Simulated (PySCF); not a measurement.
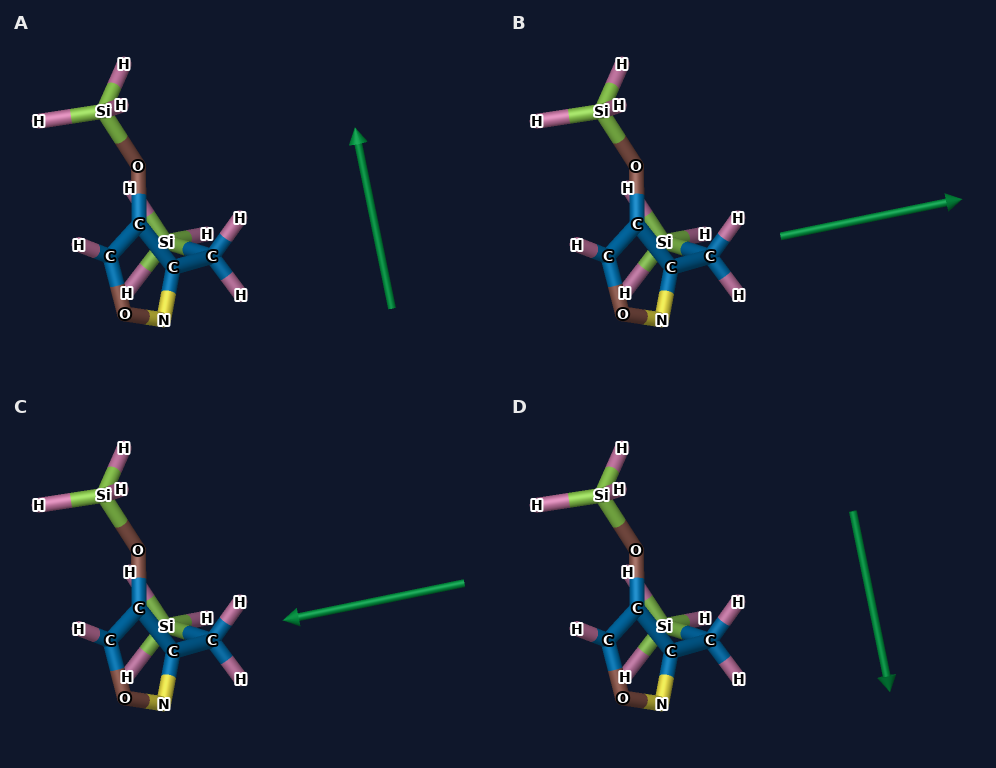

The same molecule four times, each with an arrow. The computed structure is the end point of a GFN2-xTB optimisation. No frequency run is at hand to confirm it as a minimum. Properties computed with PBE0/pcSseg-1, gas phase (PySCF 2.14.0).

**Which arrow points along the dipole moment, from the negative to the positive end?**

A. The dipole moment is 3.45 D.

The geometry is semi-empirical. Around Si such bond lengths and angles can be off by a tenth of an ångström or more and by several degrees, and values that hang on the shape move with them.

Run time: the PBE0/pcSseg-1 NMR shielding run behind this (18 atoms in its input) took 79 s of wall time on one thread of Arm Neoverse N1, with a peak memory of 0.87 GiB. The host was shared, so the time is rough.
